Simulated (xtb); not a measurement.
# C2H7NSi (SMILES [H]/N=C\C[SiH3]) at GFN1-xTB

Wanted: a geometry optimisation of C2H7NSi. 

Program for the calculation: xtb 6.7.1 later snapshot.

1 further run of the same task is left out (set aside as unsound or not needed).

## (1) The structure to begin with

The species is C2H7NSi (11 atoms), meant as a singlet with charge 0. As SMILES, `[H]/N=C\C[SiH3]`. All atoms were displaced at random from a relaxed shape. The run starts from this shape.

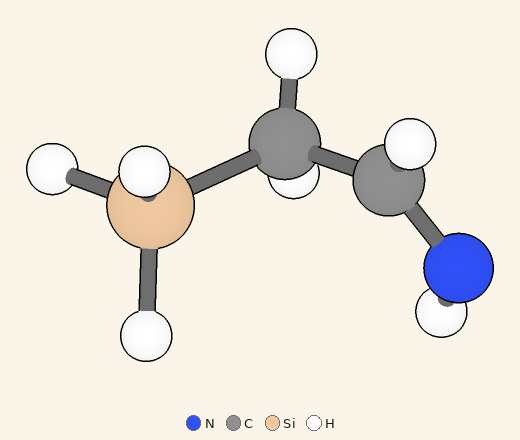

The structure, seen from a chosen angle (nitrogen blue, carbon grey, silicon light orange, hydrogen white).

## (2) A structure relaxation at GFN1-xTB

.CHRG reads:

```
0
```

.UHF reads:

```
0
```

xcontrol reads:

```
$opt
   engine=inertial
$end
```

input.xyz reads:

```xyz
11
C2H7NSi
N     -1.63613000     1.46253000     0.40505000
C     -0.54441000     0.85304000     0.83185000
C     -0.18907000    -0.56398000     0.51858000
Si     1.11779000    -0.50370000    -0.87361000
H     -2.27284000     0.93023000    -0.14513000
H      0.00004000     1.41229000     1.33366000
H      0.13484000    -0.93268000     1.42099000
H     -1.08288000    -1.13254000     0.26000000
H      1.39857000    -1.91850000    -1.15425000
H      0.60216000     0.06011000    -2.15650000
H      2.23484000     0.30348000    -0.54679000
```

Started as:

```
$ xtb input.xyz --gfn 1 -o tight -I xcontrol > xtb.out
```

Standard output:

```text
* xtb version 6.7.1
   ID    Z sym.   atoms
    1    7 N      1
    2    6 C      2, 3
    3   14 Si     4
    4    1 H      5-11

           -------------------------------------------------
          |                Calculation Setup                |
           -------------------------------------------------

          program call               : xtb input.xyz --gfn 1 -o tight -I xcontrol
          coordinate file            : input.xyz
          omp threads                :                     1

           -------------------------------------------------
          |                 G F N 1 - x T B                 |
           -------------------------------------------------

      * Hamiltonian:
        H0-scaling (s, p, d)           1.850000    2.250000    2.000000
        zeta-weighting                 0.000000
      * Dispersion:
        s8                             2.400000
        a1                             0.630000
        a2                             5.000000
        s9                             0.000000
      * Repulsion:
        kExp                           1.500000
        rExp                           1.000000
      * Coulomb:
        alpha                          2.000000
        third order                    atomic
        anisotropic                    false
      * Halogen bond correction:
        rad-scale                      1.300000
        damping                        0.440000

          ...................................................
          :                      SETUP                      :
          :.................................................:
          :  # basis functions                  36          :
          :  # atomic orbitals                  35          :
          :  # shells                           23          :
          :  # electrons                        24          :
          :  # halogen bonds                     0          :
          :  max. iterations                   250          :
          :  Hamiltonian                  GFN1-xTB          :
          :  restarted?                      false          :
          :  GBSA solvation                  false          :
          :  PC potential                    false          :
          :  electronic temp.          300.0000000     K    :
          :  accuracy                    1.0000000          :
          :  -> integral cutoff          0.2500000E+02      :
          :  -> integral neglect         0.1000000E-07      :
          :  -> SCF convergence          0.1000000E-05 Eh   :
          :  -> wf. convergence          0.2000000E-04 e    :
          :  Broyden damping             0.4000000          :
          :  net charge                          0          :
          :  unpaired electrons                  0          :
          ...................................................

 iter      E             dE          RMSdq      gap      omega  full diag
   1    -13.1634382 -0.131634E+02  0.713E+00    4.03       0.0  T
   2    -13.1857398 -0.223015E-01  0.428E+00    3.75       1.0  T
   3    -13.1820289  0.371083E-02  0.101E+00    4.01       1.0  T
[... 6 lines of this table left out ...]
  10    -13.1890407 -0.425615E-11  0.144E-05    3.83    2099.5  T

   *** convergence criteria satisfied after 10 iterations ***

         #    Occupation            Energy/Eh            Energy/eV
      -------------------------------------------------------------
         1        2.0000           -0.7372355             -20.0612
       ...           ...                  ...                  ...
         6        2.0000           -0.5414647             -14.7340
         7        2.0000           -0.5019280             -13.6582
         8        2.0000           -0.4897827             -13.3277
[... 8 lines of this table left out ...]
        17                         -0.1247070              -3.3935
       ...                                ...                  ...
        35                          1.4742618              40.1167
      -------------------------------------------------------------
                  HL-Gap            0.1408354 Eh            3.8323 eV
             Fermi-level           -0.3435294 Eh           -9.3479 eV

 SCC (total)                   0 d,  0 h,  0 min,  0.007 sec
 SCC setup                      ...        0 min,  0.000 sec (  1.086%)
 Dispersion                     ...        0 min,  0.000 sec (  0.511%)
 classical contributions        ...        0 min,  0.000 sec (  0.126%)
 integral evaluation            ...        0 min,  0.002 sec ( 22.037%)
 iterations                     ...        0 min,  0.003 sec ( 34.301%)
 molecular gradient             ...        0 min,  0.003 sec ( 39.842%)
 printout                       ...        0 min,  0.000 sec (  1.941%)

[... 3 lines left out ...]
         :: total energy             -12.989482656886 Eh    ::
[... 67 lines left out ...]
 * total energy  :   -13.0075885 Eh     change    :  -0.9278774E-02 Eh
[... 38 lines left out ...]
   gradient norm :     0.0554115 Eh/a0  converged?    E=F G=F D=F
[... 51 lines left out ...]
 * total energy  :   -13.0182939 Eh     change    :  -0.1731075E-03 Eh
[... 36 lines left out ...]
   gradient norm :     0.0651600 Eh/a0  converged?    E=F G=F D=F
[... 52 lines left out ...]
 * total energy  :   -13.0198871 Eh     change    :  -0.3753178E-03 Eh
[... 36 lines left out ...]
   gradient norm :     0.0346709 Eh/a0  converged?    E=F G=F D=F
[... 52 lines left out ...]
 * total energy  :   -13.0215388 Eh     change    :  -0.2821131E-03 Eh
[... 38 lines left out ...]
   gradient norm :     0.0334887 Eh/a0  converged?    E=F G=F D=F
[... 56 lines left out ...]
 * total energy  :   -13.0231149 Eh     change    :  -0.2004232E-03 Eh
[... 37 lines left out ...]
   gradient norm :     0.0221829 Eh/a0  converged?    E=F G=F D=F
[... 51 lines left out ...]
 * total energy  :   -13.0236042 Eh     change    :  -0.1202406E-03 Eh
[... 36 lines left out ...]
   gradient norm :     0.0174174 Eh/a0  converged?    E=F G=F D=F
[... 52 lines left out ...]
 * total energy  :   -13.0241082 Eh     change    :  -0.1707420E-03 Eh
[... 37 lines left out ...]
   gradient norm :     0.0174344 Eh/a0  converged?    E=F G=F D=F
[... 54 lines left out ...]
 * total energy  :   -13.0245646 Eh     change    :  -0.3826697E-04 Eh
[... 37 lines left out ...]
   gradient norm :     0.0084034 Eh/a0  converged?    E=F G=F D=F
[... 52 lines left out ...]
 * total energy  :   -13.0246847 Eh     change    :  -0.1253566E-04 Eh
[... 35 lines left out ...]
   gradient norm :     0.0082106 Eh/a0  converged?    E=F G=F D=F
[... 52 lines left out ...]
 * total energy  :   -13.0247556 Eh     change    :  -0.1000930E-04 Eh
[... 34 lines left out ...]
   gradient norm :     0.0056794 Eh/a0  converged?    E=F G=F D=F
[... 48 lines left out ...]
 * total energy  :   -13.0247883 Eh     change    :  -0.1083100E-04 Eh
[... 33 lines left out ...]
   gradient norm :     0.0031192 Eh/a0  converged?    E=T G=F D=T
[... 43 lines left out ...]
 * total energy  :   -13.0247969 Eh     change    :  -0.1323101E-05 Eh
[... 32 lines left out ...]
   gradient norm :     0.0019705 Eh/a0  converged?    E=F G=F D=T
[... 46 lines left out ...]
 * total energy  :   -13.0248044 Eh     change    :  -0.1838923E-05 Eh
[... 33 lines left out ...]
   gradient norm :     0.0014632 Eh/a0  converged?    E=F G=F D=F
[... 48 lines left out ...]
 * total energy  :   -13.0248160 Eh     change    :  -0.2482533E-05 Eh
[... 31 lines left out ...]
   gradient norm :     0.0013947 Eh/a0  converged?    E=F G=F D=F
[... 43 lines left out ...]
 * total energy  :   -13.0248234 Eh     change    :  -0.1523605E-05 Eh
[... 32 lines left out ...]
   gradient norm :     0.0011933 Eh/a0  converged?    E=F G=F D=F
[... 46 lines left out ...]
 * total energy  :   -13.0248339 Eh     change    :  -0.2287369E-05 Eh
[... 32 lines left out ...]
   gradient norm :     0.0008456 Eh/a0  converged?    E=F G=F D=F
[... 46 lines left out ...]
 * total energy  :   -13.0248474 Eh     change    :  -0.2916068E-05 Eh
[... 32 lines left out ...]
   gradient norm :     0.0006584 Eh/a0  converged?    E=F G=T D=F
[... 48 lines left out ...]
 * total energy  :   -13.0248594 Eh     change    :  -0.1873240E-05 Eh
[... 33 lines left out ...]
   gradient norm :     0.0005896 Eh/a0  converged?    E=F G=T D=F
[... 48 lines left out ...]
 * total energy  :   -13.0248687 Eh     change    :  -0.2268308E-05 Eh
[... 33 lines left out ...]
   gradient norm :     0.0005374 Eh/a0  converged?    E=F G=T D=F
[... 35 lines left out ...]
   *** GEOMETRY OPTIMIZATION CONVERGED AFTER 96 CYCLES ***
[... 77 lines left out ...]
          :  -> wf. convergence          0.2000000E-04 e    :
[... 10 lines left out ...]
   *** convergence criteria satisfied after 3 iterations ***

         #    Occupation            Energy/Eh            Energy/eV
      -------------------------------------------------------------
         1        2.0000           -0.7464096             -20.3108
       ...           ...                  ...                  ...
         6        2.0000           -0.5422862             -14.7564
         7        2.0000           -0.5016158             -13.6497
         8        2.0000           -0.4949382             -13.4680
[... 8 lines of this table left out ...]
        17                         -0.1271336              -3.4595
       ...                                ...                  ...
        35                          1.4253581              38.7860
      -------------------------------------------------------------
                  HL-Gap            0.1575546 Eh            4.2873 eV
             Fermi-level           -0.3400423 Eh           -9.2530 eV

 SCC (total)                   0 d,  0 h,  0 min,  0.005 sec
 SCC setup                      ...        0 min,  0.000 sec (  1.038%)
 Dispersion                     ...        0 min,  0.000 sec (  0.432%)
 classical contributions        ...        0 min,  0.000 sec (  0.166%)
 integral evaluation            ...        0 min,  0.002 sec ( 29.143%)
 iterations                     ...        0 min,  0.001 sec ( 12.260%)
 molecular gradient             ...        0 min,  0.003 sec ( 54.655%)
 printout                       ...        0 min,  0.000 sec (  2.114%)

         :::::::::::::::::::::::::::::::::::::::::::::::::::::
         ::                     SUMMARY                     ::
         :::::::::::::::::::::::::::::::::::::::::::::::::::::
         :: total energy             -13.024877396322 Eh    ::
         :: gradient norm              0.000698753370 Eh/a0 ::
         :: HOMO-LUMO gap              4.287279867997 eV    ::
         ::.................................................::
         :: SCC energy               -13.181914421735 Eh    ::
         :: -> electrostatic           0.021612579194 Eh    ::
         :: repulsion energy           0.160547689990 Eh    ::
         :: dispersion energy         -0.003510664577 Eh    ::
         :: halogen bond corr.         0.000000000000 Eh    ::
         :: add. restraining           0.000000000000 Eh    ::
         :: total charge              -0.000000000000 e     ::
         :::::::::::::::::::::::::::::::::::::::::::::::::::::

           -------------------------------------------------
          |                Property Printout                |
           -------------------------------------------------

    * Orbital Energies and Occupations

         #    Occupation            Energy/Eh            Energy/eV
      -------------------------------------------------------------
         1        2.0000           -0.7464096             -20.3108
         2        2.0000           -0.6612009             -17.9922
         3        2.0000           -0.6254981             -17.0207
[... 19 lines of this table left out ...]
        23                         -0.0582471              -1.5850
       ...                                ...                  ...
        35                          1.4253581              38.7860
      -------------------------------------------------------------
                  HL-Gap            0.1575546 Eh            4.2873 eV
             Fermi-level           -0.3400423 Eh           -9.2530 eV

  Mulliken/CM5 charges         n(s)   n(p)   n(d)
     1     -0.42059 -0.71366   1.535  3.886  0.000
     2      0.19332  0.22618   1.036  2.771  0.000
     3     -0.17287 -0.23514   1.043  3.130  0.000
[... 7 lines of this table left out ...]
    11     -0.06638  0.02084   1.066  0.000  0.000

Wiberg/Mayer (AO) data.
largest (>0.10) Wiberg bond orders for each atom

 ---------------------------------------------------------------------------
     #   Z sym  total        # sym  WBO       # sym  WBO       # sym  WBO
 ---------------------------------------------------------------------------
     1   7      3.027 --     2      1.922     5      0.955
     2   6      3.965 --     1      1.922     3      0.988     6      0.968
     3   6      3.963 --     4      1.013     2      0.988     8      0.924
                             7      0.918
     4  14      4.054 --     3      1.013    11      0.937    10      0.937
                             9      0.935
     5   1      0.980 --     1      0.955
     6   1      1.014 --     2      0.968
     7   1      1.002 --     3      0.918
     8   1      1.000 --     3      0.924
     9   1      0.990 --     4      0.935
    10   1      0.990 --     4      0.937
    11   1      0.990 --     4      0.937
 ---------------------------------------------------------------------------

Topologies differ in total number of bonds
Writing topology from bond orders to xtbtopo.mol

 dipole moment from electron density (au)
     X       Y       Z
   0.2048  -1.0023   0.0504  total (Debye):    2.603

           -------------------------------------------------
          |                Geometry Summary                 |
           -------------------------------------------------

      molecular mass/u    :       73.1692590
   center of mass at/Å    :       -0.0201393       0.1199386      -0.0695112
  moments of inertia/u·Å² :        0.3282215E+02   0.1750390E+03   0.1849619E+03
rotational constants/cm⁻¹ :        0.5136054E+00   0.9630787E-01   0.9114108E-01

 * 8 selected distances

     #   Z          #   Z                                           value/Å
     1   7          2   6                                         1.2602277
     3   6          4  14                                         1.9088357 (max)
     2   6          6   1                                         1.0896546 (min)
     3   6          7   1                                         1.0991229
     3   6          8   1                                         1.1004716
     4  14          9   1                                         1.4527943
     4  14         10   1                                         1.4518134
     4  14         11   1                                         1.4526503

 * 4 distinct bonds (by element types)

   Z      Z             #   av. dist./Å        max./Å        min./Å
   1 H    6 C           3     1.0964164     1.1004716     1.0896546
   6 C    7 N           1     1.2602277     1.2602277     1.2602277
   1 H   14 Si          3     1.4524194     1.4527943     1.4518134
   6 C   14 Si          1     1.9088357     1.9088357     1.9088357

optimized geometry written to: xtbopt.xyz

           -------------------------------------------------
          | TOTAL ENERGY              -13.024877396322 Eh   |
          | GRADIENT NORM               0.000698753370 Eh/α |
          | HOMO-LUMO GAP               4.287279867997 eV   |
           -------------------------------------------------

------------------------------------------------------------------------
------------------------------------------------------------------------
 total:
 * wall-time:     0 d,  0 h,  0 min,  0.578 sec
 *  cpu-time:     0 d,  0 h,  0 min,  0.577 sec
 * ratio c/w:     1.000 speedup
 SCF:
 * wall-time:     0 d,  0 h,  0 min,  0.008 sec
 *  cpu-time:     0 d,  0 h,  0 min,  0.008 sec
 * ratio c/w:     1.000 speedup
 ANC optimizer:
 * wall-time:     0 d,  0 h,  0 min,  0.564 sec
 *  cpu-time:     0 d,  0 h,  0 min,  0.564 sec
 * ratio c/w:     1.000 speedup
```

Standard error:

```text
normal termination of xtb
```

Wall time 0.59 s (1 thread of Arm Neoverse V1, shared host).

Step by step:

```
step  energy from the first frame kept (eV)
   0                                 0.0000
   4                                -0.7743
   8                                -0.7906
  12                                -0.8273
  16                                -0.8646
  20                                -0.9019
  24                                -0.9202
  28                                -0.9310
  32                                -0.9422
  36                                -0.9536
  40                                -0.9571
  44                                -0.9586
  48                                -0.9600
  52                                -0.9607
  56                                -0.9609
  60                                -0.9611
  64                                -0.9613
  68                                -0.9615
  72                                -0.9617
  76                                -0.9619
  80                                -0.9622
  84                                -0.9625
  88                                -0.9627
  92                                -0.9629
  96                                -0.9631
```

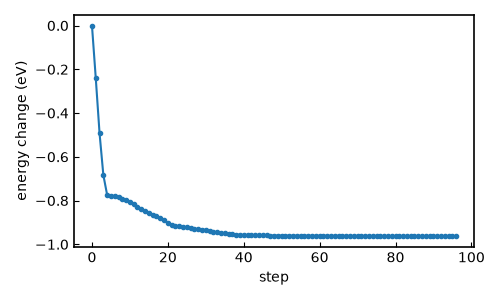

Energy along the run.

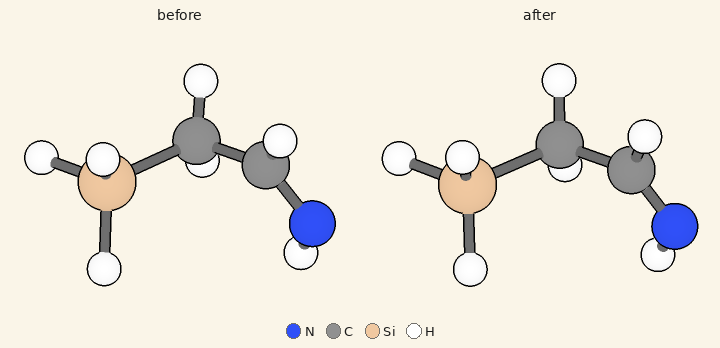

Before and after, at one scale.

After the run. Bond lengths: N1–C2 1.260 Å, C2–C3 1.512 Å, C3–Si4 1.909 Å, N1–H5 1.023 Å, C2–H6 1.090 Å, C3–H7 1.099 Å, C3–H8 1.100 Å, Si4–H9 1.453 Å, Si4–H10 1.452 Å, Si4–H11 1.453 Å. Some angles: N1–C2–C3 125.1°, C2–C3–Si4 110.7°, N1–C2–H6 118.9°, C3–C2–H6 116.0°, C2–N1–H5 113.9°, C2–C3–H7 108.3°, C2–C3–H8 108.8°, Si4–C3–H7 111.6°, Si4–C3–H8 111.0°, C3–Si4–H9 110.1°.

## (3) What came out

At GFN1-xTB:

```
               quantity         value
total energy at the end  -13.02488 Eh
          dipole moment        2.60 D
            HOMO energy     -11.40 eV
            LUMO energy      -7.11 eV
          HOMO–LUMO gap       4.29 eV
      dispersion energy  -9.22 kJ/mol
```

At the final geometry: Bond lengths: N1–C2 1.260 Å, C2–C3 1.512 Å, C3–Si4 1.909 Å, N1–H5 1.023 Å, C2–H6 1.090 Å, C3–H7 1.099 Å, C3–H8 1.100 Å, Si4–H9 1.453 Å, Si4–H10 1.452 Å, Si4–H11 1.453 Å. Some angles: N1–C2–C3 125.1°, C2–C3–Si4 110.7°, N1–C2–H6 118.9°, C3–C2–H6 116.0°, C2–N1–H5 113.9°, C2–C3–H7 108.3°, C2–C3–H8 108.8°, Si4–C3–H7 111.6°, Si4–C3–H8 111.0°, C3–Si4–H9 110.1°. The optimisation took 96 steps and changed the energy by -0.963 eV. Mulliken charges run from -0.42 on N1 to +0.26 on Si4.
